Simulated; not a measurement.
# Cl on Cu(100): change of the work function

Aim: the work function of Cu(100) at several coverages of Cl (hollow site), and the dipole that each adsorbate carries.

Program: an electronic-structure code. Level of theory: plane-wave DFT, PBE, built-in PAW. Results are calculated unless marked as measured.

## 1. Set-up

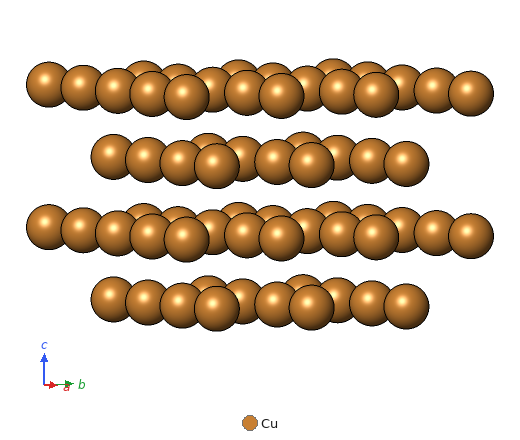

The cell as given, from the side, with the c axis up (copper orange). 4×3×1 cells are drawn. Some periodic images of atoms are drawn too.

The cell holds 4 atoms: 4 Cu. Cell: a = 2.553 Å, b = 2.553 Å, c = 23.415 Å, α = 90.0°, β = 90.0°, γ = 90.0°. Vacuum lies along c.

## 2. The clean slab

The bare slab comes first, as the zero from which every change is counted. The two lowest layers are held at bulk places and the upper ones relax. The dipole correction removes the false field that a one-sided slab makes across the periodic vacuum, so each face gets a flat vacuum level of its own.

The input, input.yaml:

```yaml
crystal:
  lattice:
    - [2.5526554801, 0.0, 0.0]
    - [0.0, 2.5526554801, 0.0]
    - [0.0, 0.0, 23.415]
  atoms:
    - { symbol: Cu, position: [0.5, 0.5, 0.3843689942] }
    - { symbol: Cu, position: [0.0, 0.0, 0.4614563314] }
    - { symbol: Cu, position: [0.5, 0.5, 0.5385436686] }
    - { symbol: Cu, position: [0.0, 0.0, 0.6156310058] }
kpoints:
  mp_grid: { grid: [12, 12, 1] }
hamiltonian:
  xc: pbe
scf:
  occupations: { method: fermi_dirac, width: 0.1 }
  convergence: { dr2_threshold: 1.0e-08 }
efield:
  axis: 3
  dipole_correction: true
  ramp_position: 0.97
  ramp_width: 0.06
relax:
  f_tol: 0.02
  max_steps: 60
  constraints: [{ sites: [0, 1] }]
output:
  write_potential: true
  write_density: true
  volumetric_format: npy
```

On the command line:

```sh
$ dft run input.yaml --threads 4 --pin off --max-ram 6144MiB --backend cpu --events-out ev --progress --plain --runs-dir out
```

Numbers of over 12 decimals in the logs are rounded to 6 here.

Log:

```text
Engine: dft, x86_64-unknown-linux-gnu
Pseudopotentials: kind: paw
Pseudopotential: Cu, paw, valence charge 19, recommended cutoff 420 eV (normal), Cu.paw
Functional definition: PBE
  parameter kappa = 0.804
  parameter beta = 0.066725
  exchange = pbe_x(kappa = kappa, mu = beta*pi^2/3)
  correlation = pbe_c(beta = beta)
Crystal: 4 atoms, lattice volume = 152.573 Å³
Basis set: ecut = 420 eV, 3011 PW (Γ), exchange–correlation on 36×36×320 points (8 copies of the dense FFT grid, shifted against one another)
Bands: 46, of which v1, the nominal top of the filled ones, is band 38 counted from 1 (37 counted from 0)
Symmetry: 8 space group operations
k-points: 28 of 144
Non-local potential: Cu, projectors of the file, l = 0: 3, l = 1: 2, l = 2: 3, l = 3: 1
PAW form: soft (Blöchl's): semilocal exchange-correlation on the pseudo side does not see the compensation charge
PAW one-centre angular grid: Cu, 590 points (default); XC on 64 Gauss nodes
Initial density: superposition of atomic densities (neutral atoms: chi_scale 0, normalization atom), corrected by the library's trained network
Initial wavefunctions: pseudopotential atomic-orbital guess
Functional: x = pbe(κ = 0.804, μ = 0.219515), c = pbe(β = 0.066725)
SCF iter   1: F=—  HF=-26499.487320 eV  |F-HF|=—  |Δ(HF+E_count)|=         —  Δρ=1.44e-3  dr2=1.11e-2  ethr=1.77e-3  p=0.000 e·Å  D=5.79e-14 V/Å  ΔV_dip=-0.00 eV  dr2_dipole=9.35e-9  V_vac-E_F(+/−)=4.49/4.49 eV  ⟨swp⟩=8.7  Hψ=5648  notcnv=0  defer=4
efield: sawtooth ramp at fractional position 0.9700 (set: `efield.ramp_position`, or a place that a band, a saddle search or an elastic batch's reference lends), width 0.0600; the density the first Hamiltonian is built on has a dipole p = 0.000 e·Å; the dipole correction subtracts the counter field D = 5.79e-14 V/Å, which shifts the + side's vacuum level by -0.00 eV against the − side's; the planar-averaged density in the ramp window peaks in size at 3.2e-5 e/Å³
preconditioner: auto → LDOS  [metal: Δε(μ)=0.060 eV  Ē_g=8.062 eV  σ=0.100 eV  W_gap=0.15  n_scr=18 (ndim 8)  ℏωp=19.9 eV  f_vac=0.639  D(μ)=1.29/eV (n_scr^D=8)  β→1.0]
SCF iter   2: F=—  HF=-26499.492243 eV  |F-HF|=—  |Δ(HF+E_count)|=   4.92e-3  Δρ=1.83e-3  dr2=4.23e-3  ethr=1.46e-5  p=-0.000 e·Å  D=-6.14e-6 V/Å  ΔV_dip=0.00 eV  dr2_dipole=9.00e-8  V_vac-E_F(+/−)=4.58/4.58 eV  ⟨swp⟩=2.9  Hψ=2867  notcnv=0  defer=39
SCF iter   3: F=—  HF=-26499.491945 eV  |F-HF|=—  |Δ(HF+E_count)|=   2.98e-4  Δρ=1.46e-3  dr2=1.64e-3  ethr=5.57e-6  p=-0.000 e·Å  D=-3.99e-5 V/Å  ΔV_dip=0.00 eV  dr2_dipole=2.09e-7  V_vac-E_F(+/−)=4.57/4.57 eV  ⟨swp⟩=2.5  Hψ=2210  notcnv=0  defer=39
SCF iter   4: F=—  HF=-26499.491523 eV  |F-HF|=—  |Δ(HF+E_count)|=   4.22e-4  Δρ=1.91e-4  dr2=1.24e-4  ethr=2.16e-6  p=0.000 e·Å  D=2.29e-5 V/Å  ΔV_dip=-0.00 eV  dr2_dipole=3.74e-9  V_vac-E_F(+/−)=4.57/4.57 eV  ⟨swp⟩=2.0  Hψ=1832  notcnv=0  defer=39
SCF iter   5: F=—  HF=-26499.491528 eV  |F-HF|=—  |Δ(HF+E_count)|=   4.89e-6  Δρ=1.10e-4  dr2=2.44e-5  ethr=1.63e-7  p=-0.000 e·Å  D=-1.13e-5 V/Å  ΔV_dip=0.00 eV  dr2_dipole=1.49e-9  V_vac-E_F(+/−)=4.58/4.58 eV  ⟨swp⟩=2.1  Hψ=1761  notcnv=0  defer=39
SCF iter   6: F=—  HF=-26499.491522 eV  |F-HF|=—  |Δ(HF+E_count)|=   6.16e-6  Δρ=1.05e-4  dr2=1.04e-5  ethr=3.21e-8  p=0.000 e·Å  D=2.18e-5 V/Å  ΔV_dip=-0.00 eV  dr2_dipole=1.22e-8  V_vac-E_F(+/−)=4.58/4.58 eV  ⟨swp⟩=2.0  Hψ=1843  notcnv=0  defer=39
SCF iter   7: F=—  HF=-26499.491512 eV  |F-HF|=—  |Δ(HF+E_count)|=   1.00e-5  Δρ=2.78e-5  dr2=8.10e-7  ethr=1.37e-8  p=0.000 e·Å  D=4.92e-6 V/Å  ΔV_dip=-0.00 eV  dr2_dipole=2.22e-11  V_vac-E_F(+/−)=4.58/4.58 eV  ⟨swp⟩=2.1  Hψ=1730  notcnv=0  defer=39
SCF iter   8: F=—  HF=-26499.491526 eV  |F-HF|=—  |Δ(HF+E_count)|=   1.46e-5  Δρ=2.01e-5  dr2=4.10e-7  ethr=1.07e-9  p=0.000 e·Å  D=3.53e-6 V/Å  ΔV_dip=-0.00 eV  dr2_dipole=2.40e-9  V_vac-E_F(+/−)=4.58/4.58 eV  ⟨swp⟩=2.0  Hψ=1851  notcnv=0  defer=39
SCF iter   9: F=—  HF=-26499.491526 eV  |F-HF|=—  |Δ(HF+E_count)|=   1.27e-7  Δρ=8.58e-6  dr2=8.09e-8  ethr=5.39e-10  p=0.000 e·Å  D=5.29e-7 V/Å  ΔV_dip=-0.00 eV  dr2_dipole=3.77e-10  V_vac-E_F(+/−)=4.58/4.58 eV  ⟨swp⟩=2.0  Hψ=1812  notcnv=0  defer=39
SCF iter  10: F=-26499.491526 eV  HF=-26499.491526 eV  |F-HF|=5.54e-8  |Δ(HF+E_count)|=   3.79e-8  Δρ=1.15e-6  dr2=1.63e-9  ethr=1.32e-11  p=0.000 e·Å  D=2.43e-7 V/Å  ΔV_dip=-0.00 eV  dr2_dipole=8.16e-12  V_vac-E_F(+/−)=4.58/4.58 eV  ⟨swp⟩=8.1  Hψ=9207  notcnv=0
SCF 1 converged in 10 iterations: F = -26499.491526 eV  dr2 = 1.63e-9
  greatest PAW one-centre occupation: 1.000 electrons in one spin orbital (limit 2), on the Cu atom at site 3 (counted from 0), in its partial waves of l = 0
relax step   1: F+E_penalty+E_count = -26499.49152650 eV  Δ(F+E_penalty+E_count) = +0.000e0 eV  max|allowed force component| = 2.181e-1 eV/Å  Δτ_max = 0.0000 Å  (10 SCF iters, accepted)
Initial density: handed on by an earlier stage of this run
Initial wavefunctions: those handed on with the density
iter 1 solved again at ethr=4.94e-7 eV; its pass at ethr=3.10e-3 eV (dr2=3.76e-4 eV) is discarded
SCF iter   1: F=—  HF=-26499.493645 eV  |F-HF|=—  |Δ(HF+E_count)|=         —  Δρ=7.18e-4  dr2=3.81e-4  ethr=4.94e-7  p=0.000 e·Å  D=6.51e-7 V/Å  ΔV_dip=-0.00 eV  dr2_dipole=5.33e-7  V_vac-E_F(+/−)=4.58/4.58 eV  ⟨swp⟩=2.8  Hψ=4247  notcnv=0  defer=52
efield: sawtooth ramp at fractional position 0.9700 (set: `efield.ramp_position`, or a place that a band, a saddle search or an elastic batch's reference lends), width 0.0600; the density the first Hamiltonian is built on has a dipole p = 0.000 e·Å; the dipole correction subtracts the counter field D = 6.51e-7 V/Å, which shifts the + side's vacuum level by -0.00 eV against the − side's; the planar-averaged density in the ramp window peaks in size at 2.3e-5 e/Å³
preconditioner: auto → LDOS  [metal: Δε(μ)=0.090 eV  Ē_g=8.129 eV  σ=0.100 eV  W_gap=0.22  n_scr=18 (ndim 8)  ℏωp=19.9 eV  f_vac=0.638  D(μ)=1.28/eV (n_scr^D=8)  β→1.0]
SCF iter   2: F=—  HF=-26499.493463 eV  |F-HF|=—  |Δ(HF+E_count)|=   1.81e-4  Δρ=1.93e-4  dr2=8.92e-5  ethr=4.94e-7  p=0.000 e·Å  D=2.69e-4 V/Å  ΔV_dip=-0.01 eV  dr2_dipole=1.27e-5  V_vac-E_F(+/−)=4.58/4.58 eV  ⟨swp⟩=2.1  Hψ=2198  notcnv=0  defer=52
SCF iter   3: F=—  HF=-26499.493459 eV  |F-HF|=—  |Δ(HF+E_count)|=   4.11e-6  Δρ=1.84e-4  dr2=3.53e-5  ethr=1.17e-7  p=0.000 e·Å  D=1.03e-4 V/Å  ΔV_dip=-0.00 eV  dr2_dipole=5.88e-7  V_vac-E_F(+/−)=4.58/4.58 eV  ⟨swp⟩=2.0  Hψ=1859  notcnv=0  defer=52
SCF iter   4: F=—  HF=-26499.493454 eV  |F-HF|=—  |Δ(HF+E_count)|=   5.56e-6  Δρ=9.12e-5  dr2=8.65e-6  ethr=4.64e-8  p=0.000 e·Å  D=1.63e-4 V/Å  ΔV_dip=-0.00 eV  dr2_dipole=1.04e-7  V_vac-E_F(+/−)=4.58/4.58 eV  ⟨swp⟩=2.0  Hψ=1849  notcnv=0  defer=52
SCF iter   5: F=—  HF=-26499.493458 eV  |F-HF|=—  |Δ(HF+E_count)|=   4.49e-6  Δρ=2.20e-5  dr2=5.03e-7  ethr=1.14e-8  p=0.000 e·Å  D=1.56e-4 V/Å  ΔV_dip=-0.00 eV  dr2_dipole=1.16e-8  V_vac-E_F(+/−)=4.58/4.58 eV  ⟨swp⟩=2.0  Hψ=1786  notcnv=0  defer=52
SCF iter   6: F=—  HF=-26499.493458 eV  |F-HF|=—  |Δ(HF+E_count)|=   2.31e-7  Δρ=1.23e-5  dr2=1.50e-7  ethr=6.62e-10  p=0.000 e·Å  D=1.63e-4 V/Å  ΔV_dip=-0.00 eV  dr2_dipole=2.73e-9  V_vac-E_F(+/−)=4.58/4.58 eV  ⟨swp⟩=2.0  Hψ=1850  notcnv=0  defer=52
SCF iter   7: F=-26499.493458 eV  HF=-26499.493458 eV  |F-HF|=7.93e-9  |Δ(HF+E_count)|=   8.21e-8  Δρ=2.24e-6  dr2=5.35e-9  ethr=1.32e-11  p=0.000 e·Å  D=1.65e-4 V/Å  ΔV_dip=-0.00 eV  dr2_dipole=6.31e-12  V_vac-E_F(+/−)=4.58/4.58 eV  ⟨swp⟩=8.2  Hψ=9392  notcnv=0
SCF 2 converged in 7 iterations: F = -26499.493458 eV  dr2 = 5.35e-9
  greatest PAW one-centre occupation: 1.000 electrons in one spin orbital (limit 2), on the Cu atom at site 0 (counted from 0), in its partial waves of l = 0
relax step   2: F+E_penalty+E_count = -26499.49345845 eV  Δ(F+E_penalty+E_count) = -1.932e-3 eV  max|allowed force component| = 1.395e-1 eV/Å  Δτ_max = 0.0117 Å  (7 SCF iters, accepted)
SCF iter   1: F=—  HF=-26499.495289 eV  |F-HF|=—  |Δ(HF+E_count)|=         —  Δρ=1.19e-3  dr2=9.92e-4  ethr=1.36e-5  p=0.000 e·Å  D=1.65e-4 V/Å  ΔV_dip=-0.00 eV  dr2_dipole=3.15e-9  V_vac-E_F(+/−)=4.58/4.58 eV  ⟨swp⟩=3.2  Hψ=3121  notcnv=0  defer=52
efield: sawtooth ramp at fractional position 0.9700 (set: `efield.ramp_position`, or a place that a band, a saddle search or an elastic batch's reference lends), width 0.0600; the density the first Hamiltonian is built on has a dipole p = 0.000 e·Å; the dipole correction subtracts the counter field D = 1.65e-4 V/Å, which shifts the + side's vacuum level by -0.00 eV against the − side's; the planar-averaged density in the ramp window peaks in size at 2.2e-5 e/Å³
preconditioner: auto → LDOS  [metal: Δε(μ)=0.088 eV  Ē_g=8.129 eV  σ=0.100 eV  W_gap=0.21  n_scr=18 (ndim 8)  ℏωp=19.9 eV  f_vac=0.638  D(μ)=1.29/eV (n_scr^D=8)  β→1.0]
SCF iter   2: F=—  HF=-26499.494821 eV  |F-HF|=—  |Δ(HF+E_count)|=   4.68e-4  Δρ=3.85e-4  dr2=2.55e-4  ethr=1.31e-6  p=0.000 e·Å  D=5.86e-4 V/Å  ΔV_dip=-0.01 eV  dr2_dipole=3.47e-5  V_vac-E_F(+/−)=4.57/4.58 eV  ⟨swp⟩=2.0  Hψ=2546  notcnv=0  defer=52
SCF iter   3: F=—  HF=-26499.494792 eV  |F-HF|=—  |Δ(HF+E_count)|=   2.89e-5  Δρ=4.05e-4  dr2=1.71e-4  ethr=3.36e-7  p=0.000 e·Å  D=4.58e-4 V/Å  ΔV_dip=-0.01 eV  dr2_dipole=3.20e-6  V_vac-E_F(+/−)=4.57/4.58 eV  ⟨swp⟩=2.2  Hψ=2080  notcnv=0  defer=52
SCF iter   4: F=—  HF=-26499.494770 eV  |F-HF|=—  |Δ(HF+E_count)|=   2.21e-5  Δρ=6.85e-5  dr2=6.36e-6  ethr=2.25e-7  p=0.000 e·Å  D=4.56e-4 V/Å  ΔV_dip=-0.01 eV  dr2_dipole=2.49e-7  V_vac-E_F(+/−)=4.57/4.58 eV  ⟨swp⟩=2.0  Hψ=1803  notcnv=0  defer=52
SCF iter   5: F=—  HF=-26499.494796 eV  |F-HF|=—  |Δ(HF+E_count)|=   2.60e-5  Δρ=2.59e-5  dr2=9.68e-7  ethr=8.37e-9  p=0.000 e·Å  D=4.76e-4 V/Å  ΔV_dip=-0.01 eV  dr2_dipole=9.10e-8  V_vac-E_F(+/−)=4.57/4.58 eV  ⟨swp⟩=2.9  Hψ=1992  notcnv=0  defer=52
SCF iter   6: F=—  HF=-26499.494796 eV  |F-HF|=—  |Δ(HF+E_count)|=   1.95e-7  Δρ=7.49e-6  dr2=6.43e-8  ethr=1.27e-9  p=0.000 e·Å  D=4.75e-4 V/Å  ΔV_dip=-0.01 eV  dr2_dipole=4.68e-9  V_vac-E_F(+/−)=4.57/4.58 eV  ⟨swp⟩=2.0  Hψ=1717  notcnv=0  defer=52
SCF iter   7: F=—  HF=-26499.494796 eV  |F-HF|=—  |Δ(HF+E_count)|=   2.24e-7  Δρ=3.81e-6  dr2=1.47e-8  ethr=1.32e-11  p=0.000 e·Å  D=4.89e-4 V/Å  ΔV_dip=-0.01 eV  dr2_dipole=1.13e-10  V_vac-E_F(+/−)=4.57/4.58 eV  ⟨swp⟩=9.8  Hψ=8995  notcnv=0
SCF iter   8: F=—  HF=-26499.494796 eV  |F-HF|=—  |Δ(HF+E_count)|=   7.59e-8  Δρ=3.61e-6  dr2=1.52e-8  ethr=1.32e-11  p=0.000 e·Å  D=4.94e-4 V/Å  ΔV_dip=-0.01 eV  dr2_dipole=3.72e-10  V_vac-E_F(+/−)=4.57/4.58 eV  ⟨swp⟩=9.1  Hψ=8386  notcnv=0
SCF iter   9: F=-26499.494796 eV  HF=-26499.494796 eV  |F-HF|=1.20e-9  |Δ(HF+E_count)|=   1.28e-8  Δρ=1.23e-6  dr2=2.58e-9  ethr=1.32e-11  p=0.000 e·Å  D=4.96e-4 V/Å  ΔV_dip=-0.01 eV  dr2_dipole=1.01e-10  V_vac-E_F(+/−)=4.57/4.58 eV  ⟨swp⟩=6.8  Hψ=8432  notcnv=0
SCF 3 converged in 9 iterations: F = -26499.494796 eV  dr2 = 2.58e-9
relax step   3: F+E_penalty+E_count = -26499.49479638 eV  Δ(F+E_penalty+E_count) = -1.338e-3 eV  max|allowed force component| = 2.096e-3 eV/Å  Δτ_max = 0.0196 Å  (9 SCF iters, accepted)
NSCF: frozen V_eff on 28 k-points
the band table was solved once a step of the walk had ended and its energy, with any forces and stress, was formed, with the checks that follow a solve (6803 applications of the Hamiltonian). They found nothing against the state; the energy, forces and stress were not computed again (output.eigenvalues in the input reference)
WARN: The output density's exchange-correlation potential varies sharply where the density is thin. Do not read a vacuum level from v_tot or v_xc, or from such a field of the output density. On a cell that repeats whose density bears no net charge and no dipole along the vacuum's axis use v_es (v_loc + v_h of the components); under efield.dipole_correction with no amplitude use v_es + v_field, which holds any externa [...]
SCF converged after 9 iterations
Free energy (F): -26499.494796 eV
Harris-Foulkes:  -26499.494796 eV  (|F-HF|=1.20e-9)
Internal energy: -26499.450325 eV  (E = F + TS)
E sigma→0 (E₀):  -26499.472561 eV
Entropy (-TS):   -0.044472 eV (-11.118 meV/atom)
Fermi energy:    2.077824 eV
Dipole field:    D = 0.000480 V/Å  (p = 0.000405 e·Å, saw-weighted, corrected)
Work function:   Φ+ = 4.5707 eV   Φ− = 4.5819 eV
Levels:          The Fermi level and band energies are counted from a zero that moves with the ramp; work functions are not
--- Per-component energies (eV) ---
  E_band       = -2536.166482
  E_kinetic    = 1198.309529
  E_local      = -168854.319009  (includes V_loc(G=0)·N_el)
  E_nonlocal   = 1567.140430
  E_hartree    = 82915.851882
  E_xc         = -355.051920
  E_vxc        = -457.887175  (∫ρ·V_xc dr)
  E_paw        = -6658.907342  (= ΣΔE_a)
  E_vpaw       = -1821.114879  (= ΣTr[D̂ρ^β])
  E_aug_tail   = 0.001125  (compensation charges beyond the density's cutoff)
  E_efield     = 0.000000  (sawtooth field / dipole correction)
  E_vefield    = -0.000313  (∫n·V_field dr)
  E_ewald      = 63687.524979
  E_smearing   = -0.044472  (= −TS)
  E_closure    = -0.000000  (closes the sum)
  Σ components = -26499.494796   (vs F -26499.494796, Δ=0.00e0)
--- Forces (eV/Å), atoms counted from 1 ---
  atom   1  Cu     0.00000000     0.00000000     0.10441412
  atom   2  Cu    -0.00000000     0.00000000    -0.10661308
  atom   3  Cu     0.00000000     0.00000000     0.00010998
  atom   4  Cu    -0.00000000     0.00000000     0.00209610
  max |Σ_I F_I| component: 7.12e-6 eV/Å
--- Band table (eV; the first three rows and the last of 28) ---
  k-point 0: bands = [... 34 lower, 0.3997, 0.6183, 0.6474, 0.6474, 0.6479, 1.6164, 3.1949, 6.4525, ... 4 higher]
  k-point 1: bands = [... 34 lower, 0.4671, 0.5052, 0.5494, 0.6055, 0.6780, 1.9009, 3.5303, 6.6065, ... 4 higher]
  k-point 2: bands = [... 34 lower, 0.4625, 0.4862, 0.5546, 0.6159, 0.6727, 2.5350, 4.3478, 7.0666, ... 4 higher]
  k-point 27: bands = [... 34 lower, 1.0039, 1.0231, 4.5597, 4.5597, 6.7457, 6.7457, 9.5125, 9.5174, ... 4 higher]
--- Relaxed structure (3 steps of the walk, 3 accepted, 0 SCFs on fresh bases) ---
  F+E_penalty+E_count = -26499.49479638 eV   max|allowed force component| = 2.096e-3 eV/Å
  atoms:
    - { symbol: Cu, position: [0.5, 0.5, 0.384369] }
    - { symbol: Cu, position: [0.0, 0.0, 0.461456] }
    - { symbol: Cu, position: [0.5, 0.5, 0.539882] }
    - { symbol: Cu, position: [0, 0.0, 0.615758] }
```

Run time: 4.5 s. Hardware: 4 threads of AMD EPYC 9R45, shared host; peak memory 0.58 GiB.

Relaxation path:

```csv
step,energy less that of the first step (eV),largest force component (eV/Å)
1,0.0000,0.2181
2,-0.0019,0.1395
3,-0.0033,0.0021
```

The run keeps the 8 symmetry operations that it works with, so distortions that break them were not tested.

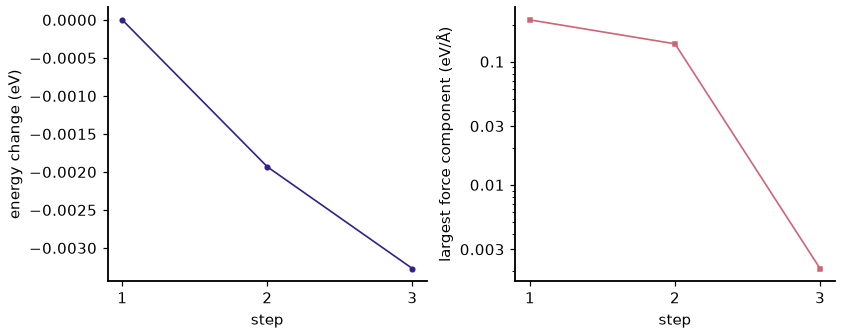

Energy and largest force along the relaxation.

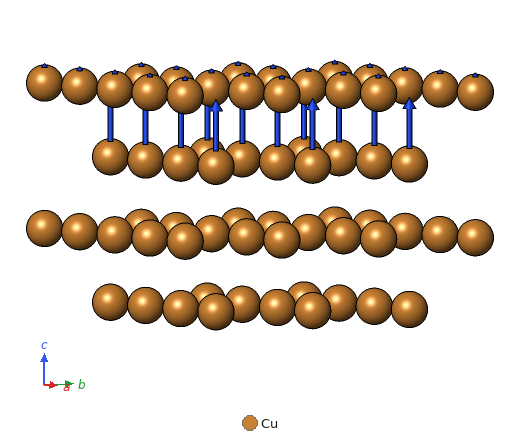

Displacements in the relaxation, exaggerated; the longest in the cell stands for 0.03 Å. 4×3×1 cells are drawn. Some periodic images of atoms are drawn too.

The atoms that moved most (Å):

```csv
atom,dx,dy,dz,length
Cu3,0.000,0.000,0.031,0.031
```

Numbers from this step:

```yaml
energy_at_zero_smearing: -26499.4726 eV
work_function_upper_face: 4.571 eV
dipole_along_the_normal: 4.05e-4 e·Å
```

Running mean over 1.805 Å of the planar mean; the ramp of the sawtooth is left out. The electron's electrostatic potential energy less the Fermi level by z:

```csv
z (Å),electron's electrostatic potential energy less the Fermi level (eV)
3,4.58
4,4.58
5,4.58
6,4.54
7,4.10
8,-1.44
9,-8.30
10,-8.72
11,-8.72
12,-8.55
13,-8.94
14,-8.80
15,-5.53
16,3.08
17,4.46
18,4.56
19,4.57
20,4.57
```

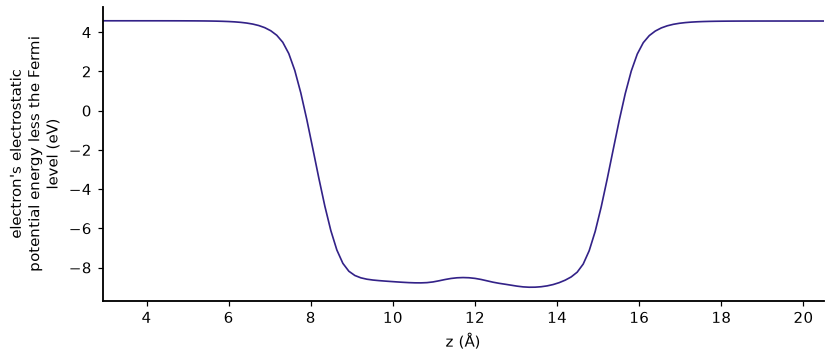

Electron's electrostatic potential energy less the Fermi level against z.

The relaxation took 3 steps and lowered the energy by 0.0033 eV; the largest force on the free atoms ends at 0.0021 eV/Å.

The work function of the upper face is 4.57 eV.

(Part 1 of 3 ends here.)

[Logs are printed without paths, hosts, clocks, repeated set-up lines and the standing remarks that a program may print on its own settings, such as how far it seeks lower states.]

[Hosts, paths, dates, database ids (printed as entryN), source tags and the programs' standing remarks are cut or masked in the printed files.]

[Maps of the electrostatic potential energy from the program leave out the sawtooth potential of an applied field or a dipole correction, so their vacuum need not be flat; planar profiles and work functions include it.]
